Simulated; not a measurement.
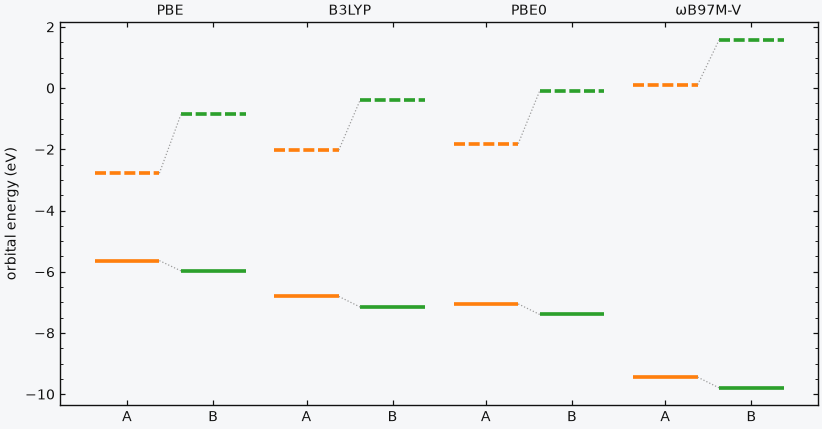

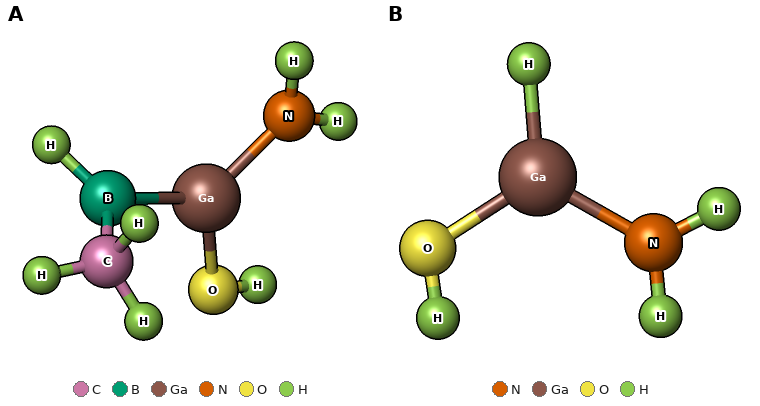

One change: A, CH₇BGaNO (SMILES C[BH][Ga]([NH2])[OH]), becomes B, GaNH₄O (SMILES [NH2][GaH][OH]). CH₄B (bound through B) on Ga is replaced by H. HOMO (solid) and LUMO (dashed) computed in def2-TZVPP at PBE0-D4/def2-TZVP geometries, both minima by their frequencies, gas phase. Empty levels above zero depend strongly on the basis.

**What does the change do to HOMO and LUMO?**

PBE: the HOMO falls by 0.34 eV, the LUMO rises by 1.92 eV, and the separation goes from 2.86 to 5.11 eV. B3LYP: the HOMO falls by 0.35 eV, the LUMO rises by 1.65 eV, and the separation goes from 4.78 to 6.78 eV. PBE0: the HOMO falls by 0.35 eV, the LUMO rises by 1.73 eV, and the separation goes from 5.23 to 7.31 eV. ωB97M-V: the HOMO falls by 0.35 eV, the LUMO rises by 1.47 eV, and the separation goes from 9.55 to 11.38 eV.

**Do the functionals agree on the effect?**

They agree on the direction for both levels; the HOMO shift lies between −0.35 and −0.34 eV and the LUMO shift between 1.47 and 1.92 eV, while the separations themselves differ by up to 6.7 eV between functionals.

Note: one conformer of each flexible molecule.
